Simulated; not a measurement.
## Single-point calculation, with input and output: LuHg

LuHg (2 atoms in the cell), computed with DFT PBEsol, spin-orbit coupling, plane waves, PAW.

It belongs to a series of runs on one base structure; here: states of the whole zone by energy, transport at constant relaxation time. Figures and captions count atoms from 1; the log counts them from 0 in places.

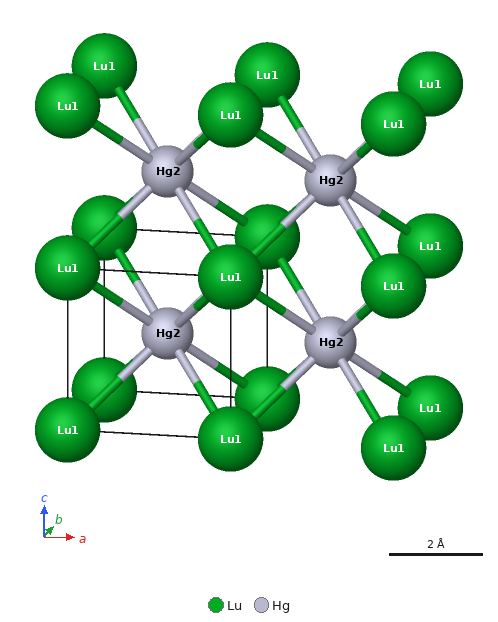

Figure 1. The structure as given in the input (ball-and-stick view of the cell of the calculation, repeated 2 × 1 × 2, seen slightly off an axis; atoms are numbered from 1 in the order of the input). An atom can appear more than once, as a periodic image. Near neighbours in the periodic cell (some may lie outside the picture): Lu has 8 Hg at 3.12 Å; Hg has 8 Lu at 3.12 Å.

**Input file**
```yaml
crystal:
  lattice:
    - [3.6069977059, 0.0, 0.0]
    - [0.0, 3.6069977059, 0.0]
    - [0.0, 0.0, 3.6069977059]
  atoms:
    - { symbol: Lu, position: [0.0, 0.0, 0.0] }
    - { symbol: Hg, position: [0.5, 0.5, 0.5] }
basis:
  ecutwfc: 420
  ecutrho_ratio: 4
kpoints:
  mp_grid: { grid: [8, 8, 8] }
hamiltonian:
  xc: pbesol
scf:
  occupations: { method: gaussian, width: 0.05 }
output:
  forces: true
  stress: true
  eigenvalues: true
  populations: true
  hubbard: { sites: [{ species: Lu, l: f }] }
  states_by_energy: { minimum_broadening: 0.05 }
magnetization:
  noncollinear: true
  spin_orbit: true
```

Run as:
```bash
dft run input.yaml --threads 4 --pin off --max-ram 9216MiB --backend cpu --events-out ev --progress --plain --runs-dir out
```

**The program's output**
```
Lu: projections on atomic orbitals take those of the free atom [Kr 4d10] 4f14 5s2 5p6 5d1 6s2, of charge +0.00 (hamiltonian.pseudopotentials.projection_atoms); the dataset's partial waves leave at most 6.8e-7 of an orbital's norm unspanned inside its sphere
Engine: dft, aarch64-unknown-linux-gnu
Pseudopotentials: kind: paw_fr
Pseudopotential: Lu, paw_fr, valence charge 25, recommended cutoff 420 eV (normal), Lu.paw#standard-fr
Pseudopotential: Hg, paw_fr, valence charge 20, recommended cutoff 420 eV (normal), Hg.paw#standard-fr
Functional definition: PBEsol
  exchange = pbesol_x
  correlation = pbesol_c
non-collinear run that drives no moment, with spin-orbit: no starting moment large enough to seed its density (crystal.atoms[].spin), no starting occupations that ask for one, no magnetisation constraint and no magnetic field, so the semilocal B_xc is pinned to zero
Crystal: 2 atoms, lattice volume = 46.929 Å³
Basis set: ecut = 420 eV, 925 PW (Γ), exchange–correlation on 50×50×50 points (8 copies of the dense FFT grid, shifted against one another)
Bands: 54, of which v1, the nominal top of the filled ones, is band 45 counted from 1 (44 counted from 0)
Symmetry: 48 space group operations + 48 with time reversal
Magnetic group: BNS 221.93 (UNI 1595), of the structure as read, at distance tolerance 3.6e-5 Å
k-points: 35 of 512
Projection manifold: j_resolved (fully-relativistic pseudo-atomic orbitals)
Non-local potential: Lu, projectors of the file, l = 0: 3, l = 1: 4, l = 2: 4, l = 3: 6
Non-local potential: Hg, projectors of the file, l = 0: 3, l = 1: 4, l = 2: 4, l = 3: 2
PAW form: soft (Blöchl's): semilocal exchange-correlation on the pseudo side does not see the compensation charge
PAW frozen core: Lu, regenerated for the run's functional, and the local potential with it (the file was generated under x = pbe(κ = 0.804, μ = 0.2195149727645171), c = pbe(β = 0.06672455060314922))
PAW frozen core: Hg, regenerated for the run's functional, and the local potential with it (the file was generated under x = pbe(κ = 0.804, μ = 0.2195149727645171), c = pbe(β = 0.06672455060314922))
PAW one-centre angular grid: Lu, 590 points (default); XC on 64 Gauss nodes
PAW one-centre angular grid: Hg, 590 points (default); XC on 64 Gauss nodes
Initial density: superposition of atomic densities (chi_scale 0.1, normalization cell, long waves kept (reshape's long-wave potential 0.00 eV rms))
Initial wavefunctions: pseudopotential atomic-orbital guess
Functional: x = pbesol(κ = 0.804, μ = 0.12345679012345678), c = pbesol(β = 0.046)
SCF iter   1: F=—  HF=-28341.036492 eV  |F-HF|=—  |Δ(HF+E_count)|=         —  Δρ=1.43e-1  dr2=1.67e1  dr2_m=0.00e0 (ungated)  ethr=3.10e-3  |M|=0.00e0 ∫|m|=0.00e0 μB  |m|>n=0.0e0 m-floor=0.0e0 τ_xc=0.0e0  β_m=0.30  ⟨swp⟩=8.0  Hψ=5138  notcnv=0
preconditioner: auto → Resta (q_TF=auto, 2.709 Å⁻¹)  ε∞=9.0  [insulator: Δε(μ)=0.064 eV  Ē_g=10.987 eV  σ=0.050 eV  W_gap=0.63  n_scr=18 (ndim 8)  ℏωp=31.1 eV  f_vac=0.000  D(μ)=1.62/eV (n_scr^D=18)  ε∞_Penn≈9.0]
spin=Noncollinear: Resta preconditioning applied to the charge; magnetization (m_x, m_y, m_z) channels mix plain (no charge-response kernel on spin).
SCF iter   2: F=—  HF=-28338.235379 eV  |F-HF|=—  |Δ(HF+E_count)|=    2.80e0  Δρ=6.27e-2  dr2=3.48e0  dr2_m=0.00e0 (ungated)  ethr=3.10e-3  |M|=0.00e0 ∫|m|=0.00e0 μB  |m|>n=0.0e0 m-floor=0.0e0 τ_xc=0.0e0  β_m=0.41  ⟨swp⟩=4.0  Hψ=2172  notcnv=0  defer=114
SCF iter   3: F=—  HF=-28337.347353 eV  |F-HF|=—  |Δ(HF+E_count)|=   8.88e-1  Δρ=2.18e-2  dr2=3.19e-1  dr2_m=0.00e0 (ungated)  ethr=3.10e-3  |M|=0.00e0 ∫|m|=0.00e0 μB  |m|>n=0.0e0 m-floor=0.0e0 τ_xc=0.0e0  β_m=0.41  ⟨swp⟩=3.4  Hψ=1940  notcnv=0  defer=102
SCF iter   4: F=—  HF=-28337.274334 eV  |F-HF|=—  |Δ(HF+E_count)|=   7.30e-2  Δρ=1.09e-2  dr2=4.77e-2  dr2_m=0.00e0 (ungated)  ethr=7.09e-4  |M|=0.00e0 ∫|m|=0.00e0 μB  |m|>n=0.0e0 m-floor=0.0e0 τ_xc=0.0e0  β_m=0.58  ⟨swp⟩=3.6  Hψ=2074  notcnv=0  defer=110
SCF iter   5: F=—  HF=-28337.286027 eV  |F-HF|=—  |Δ(HF+E_count)|=   1.17e-2  Δρ=4.94e-3  dr2=1.07e-2  dr2_m=0.00e0 (ungated)  ethr=1.06e-4  |M|=0.00e0 ∫|m|=0.00e0 μB  |m|>n=0.0e0 m-floor=0.0e0 τ_xc=0.0e0  β_m=0.79  ⟨swp⟩=4.0  Hψ=2429  notcnv=0  defer=108
SCF iter   6: F=—  HF=-28337.283196 eV  |F-HF|=—  |Δ(HF+E_count)|=   2.83e-3  Δρ=1.45e-3  dr2=1.37e-3  dr2_m=0.00e0 (ungated)  ethr=2.38e-5  |M|=0.00e0 ∫|m|=0.00e0 μB  |m|>n=0.0e0 m-floor=0.0e0 τ_xc=0.0e0  β_m=0.90  ⟨swp⟩=2.2  Hψ=1788  notcnv=0  defer=108
SCF iter   7: F=—  HF=-28337.282901 eV  |F-HF|=—  |Δ(HF+E_count)|=   2.96e-4  Δρ=6.02e-4  dr2=3.03e-4  dr2_m=0.00e0 (ungated)  ethr=3.04e-6  |M|=0.00e0 ∫|m|=0.00e0 μB  |m|>n=0.0e0 m-floor=0.0e0 τ_xc=0.0e0  β_m=0.95  ⟨swp⟩=2.3  Hψ=1531  notcnv=0  defer=108
SCF iter   8: F=—  HF=-28337.282814 eV  |F-HF|=—  |Δ(HF+E_count)|=   8.64e-5  Δρ=7.87e-5  dr2=5.84e-6  dr2_m=0.00e0 (ungated)  ethr=6.74e-7  |M|=0.00e0 ∫|m|=0.00e0 μB  |m|>n=0.0e0 m-floor=0.0e0 τ_xc=0.0e0  β_m=0.97  ⟨swp⟩=2.0  Hψ=1464  notcnv=0  defer=108
SCF iter   9: F=—  HF=-28337.282824 eV  |F-HF|=—  |Δ(HF+E_count)|=   1.01e-5  Δρ=1.53e-5  dr2=1.27e-7  dr2_m=0.00e0 (ungated)  ethr=1.30e-8  |M|=0.00e0 ∫|m|=0.00e0 μB  |m|>n=0.0e0 m-floor=0.0e0 τ_xc=0.0e0  β_m=0.99  ⟨swp⟩=2.8  Hψ=1950  notcnv=0  defer=108
SCF iter  10: F=-28337.282824 eV  HF=-28337.282824 eV  |F-HF|=3.09e-9  |Δ(HF+E_count)|=   8.16e-9  Δρ=3.01e-6  dr2=3.70e-9  dr2_m=0.00e0 (ungated)  ethr=2.22e-10  |M|=0.00e0 ∫|m|=0.00e0 μB  |m|>n=0.0e0 m-floor=0.0e0 τ_xc=0.0e0  ⟨swp⟩=15.1  Hψ=6495  notcnv=0
SCF 1 converged in 10 iterations: F = -28337.282824 eV  dr2 = 3.70e-9
  greatest PAW one-centre occupation: 1.000 electrons in one spin orbital (limit 2), on the Hg atom at site 1 (counted from 0), in its partial waves of l = 0
```

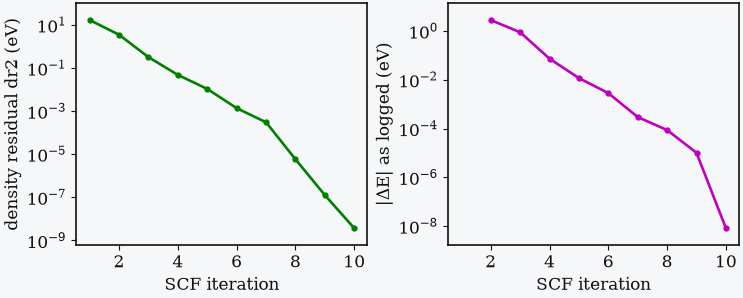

Figure 2. Convergence of the self-consistent field: density residual dr2 and size of the energy change against the SCF iteration. The residual falls at every step.

```
NSCF: frozen V_eff on 8 k-points
SCF converged after 10 iterations
Magnetization: |M| = 0.0000 μB,  M = (+0.0000, +0.0000, +0.0000) μB
Absolute magnetization: 0.0000 μB (∫|m|)
  site 0: m = (+0.0000, +0.0000, +0.0000) μB, |m| = 0.0000 μB  (R = 1.29 Å)
  site 1: m = (+0.0000, +0.0000, +0.0000) μB, |m| = 0.0000 μB  (R = 1.29 Å)
Free energy (F): -28337.282824 eV
Harris-Foulkes:  -28337.282824 eV  (|F-HF|=3.09e-9)
Internal energy: -28337.279175 eV  (E = F + TS)
E sigma→0 (E₀):  -28337.281000 eV
Entropy (-TS):   -0.003649 eV (-1.825 meV/atom)
Fermi energy:    16.647860 eV
--- Per-component energies (eV) ---
  E_band       = -320.345172
  E_kinetic    = 1022.932365
  E_local      = -8739.565183  (includes V_loc(G=0)·N_el)
  E_nonlocal   = 638.720920
  E_hartree    = 3681.659677
  E_xc         = -437.190491
  E_vxc        = -521.653083  (∫ρ·V_xc dr)
  E_paw        = -17099.614891  (= ΣΔE_a)
  E_vpaw       = -84.095833  (= ΣTr[D̂ρ^β])
  E_aug_tail   = 0.000846  (compensation charges beyond the density's cutoff)
  E_ewald      = -7405.753730
  E_core_change = 1.531312  (= ΣΔE_core)
  E_smearing   = -0.003649  (= −TS)
  E_closure    = 0.000000  (closes the sum)
  Σ components = -28337.282824   (vs F -28337.282824, Δ=0.00e0)
--- Forces (eV/Å), atoms counted from 1 ---
  atom   1  Lu    -0.00000000    -0.00000000     0.00000000
  atom   2  Hg     0.00000000    -0.00000000     0.00000000
  max |Σ_I F_I| component: 4.34e-29 eV/Å
--- Stress (GPa, compression-positive) ---
       -2.229550      -0.000000       0.000000
        0.000000      -2.229550      -0.000000
        0.000000      -0.000000      -2.229550
  P = ⅓ Tr σ = -2.2295 GPa (-22.295 kbar)
--- Band table (eV; the first three rows and the last of 35) ---
  k-point 0: bands = ["-98.7449", "-98.7449", "-60.8124", "-60.8124", "-42.4284", "-42.4284", "-42.4284", "-42.4284", "-40.0623", "-40.0623", "-15.7343", "-15.7343", "-8.8145", "-8.8145", "-8.8145", "-8.8145", "7.8721", "7.8721", "7.9891", "7.9891", "7.9891", "7.9891", "9.6991", "9.6991", "9.6991", "9.6991", "10.1208", "10.1208", "10.3361", "10.3361", "10.3361", "10.3361", "10.3418", "10.3418", "11.8522", "11.8522", "11.8545", "11.8545", "11.8545", "11.8545", "11.8677", "11.8677", "17.1591", "17.1591", "17.1591", "17.1591", "19.7941", "19.7941", "20.9992", "20.9992", "20.9992", "20.9992", "21.3932", "21.3932"]
  k-point 1: bands = ["-98.7449", "-98.7449", "-60.8124", "-60.8124", "-42.4290", "-42.4290", "-42.4284", "-42.4284", "-40.0614", "-40.0614", "-15.7385", "-15.7385", "-8.8378", "-8.8378", "-8.8123", "-8.8123", "7.9991", "7.9991", "8.0138", "8.0138", "8.1238", "8.1238", "9.7009", "9.7009", "9.7209", "9.7209", "10.0779", "10.0779", "10.3364", "10.3364", "10.3532", "10.3532", "10.3727", "10.3727", "11.8513", "11.8513", "11.8589", "11.8589", "11.8593", "11.8593", "11.8717", "11.8717", "16.9173", "16.9173", "17.1079", "17.1079", "19.1433", "19.1433", "20.0834", "20.0834", "20.3741", "20.3741", "21.0923", "21.0923"]
  k-point 2: bands = ["-98.7449", "-98.7449", "-60.8125", "-60.8125", "-42.4305", "-42.4305", "-42.4282", "-42.4282", "-40.0593", "-40.0593", "-15.7488", "-15.7488", "-8.8932", "-8.8932", "-8.8068", "-8.8068", "8.0226", "8.0226", "8.0826", "8.0826", "8.8020", "8.8020", "9.7030", "9.7030", "9.8236", "9.8236", "10.0050", "10.0050", "10.3389", "10.3389", "10.3895", "10.3895", "10.4272", "10.4272", "11.8481", "11.8481", "11.8690", "11.8690", "11.8730", "11.8730", "11.8825", "11.8825", "15.6284", "15.6284", "16.9804", "16.9804", "18.4344", "18.4344", "19.0270", "19.0270", "20.0866", "20.0866", "20.9668", "20.9668"]
  k-point 34: bands = ["-98.7448", "-98.7448", "-60.8134", "-60.8134", "-42.4332", "-42.4332", "-42.4332", "-42.4332", "-40.0461", "-40.0461", "-15.8132", "-15.8132", "-8.9947", "-8.9947", "-8.9947", "-8.9947", "8.1610", "8.1610", "8.1610", "8.1610", "9.5359", "9.5359", "10.3234", "10.3234", "10.3234", "10.3234", "10.3251", "10.3251", "10.3415", "10.3415", "10.3415", "10.3415", "11.8108", "11.8108", "11.8479", "11.8479", "11.8720", "11.8720", "11.8720", "11.8720", "14.1152", "14.1152", "14.7940", "14.7940", "14.7940", "14.7940", "15.1149", "15.1149", "21.3140", "21.3140", "22.2394", "22.2394", "22.2394", "22.2394"]
--- Löwdin populations: 2 sites ---
  site symbol       q [e]
     0     Lu     25.4664
     1     Hg     18.9764
  spilling = 0.012382 (of n_electrons = 45.000000)
--- Occupation matrices: 1 shell (Löwdin-built; ε = 2.00e-2, provisional) ---
  Lu0 f_4F: site group Oh (m-3m)
  Lu0 f_4F spinor Tr n = 13.9937  λ = 0.999 0.999 0.999 0.999 0.999 0.999 0.999 0.999 1.000 1.000 1.000 1.000 1.000 1.000  [14× z3 0.14 (T1u 0.43) G3/2u(0.57)]
  Tr n, λ and their labels are of the run-group-symmetrised matrices; stabiliser: 96 of 96 elements of G0×{1,Θ} (closed), max defect 6.1e-15 at τ = 4.2e-3
```

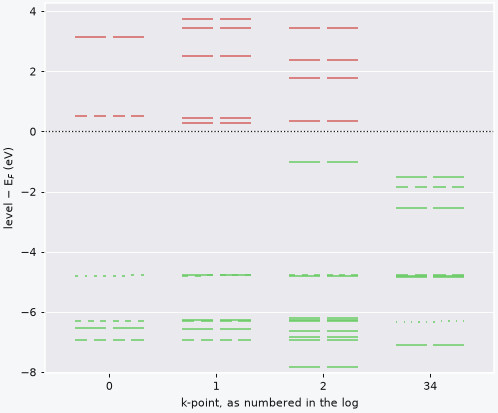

Figure 3. Kohn–Sham levels near the Fermi level (dotted) at the few k-points that the log prints; levels within 0.02 eV of each other stand side by side. The system is metallic on the full mesh.

**Key numbers**

```csv
quantity,value
outcome,converged
space group (tolerance 0.01 Å),Pm-3m (221)
electrons treated,45
free energy,−28337.2828 eV
Fermi energy,16.648 eV
gap on the k-point mesh,none (metallic)
net moment of the cell,0.00 μB
integrated absolute moment,0.00 μB
pressure,−2.23 GPa
largest force (length of the vector),under 0.001 eV/Å
hardware,"4 threads of Arm Neoverse V1, 112 GiB of memory available, shared host"
wall time,4.6 min (CPU time 18 min)
peak memory,1.2 GiB
```
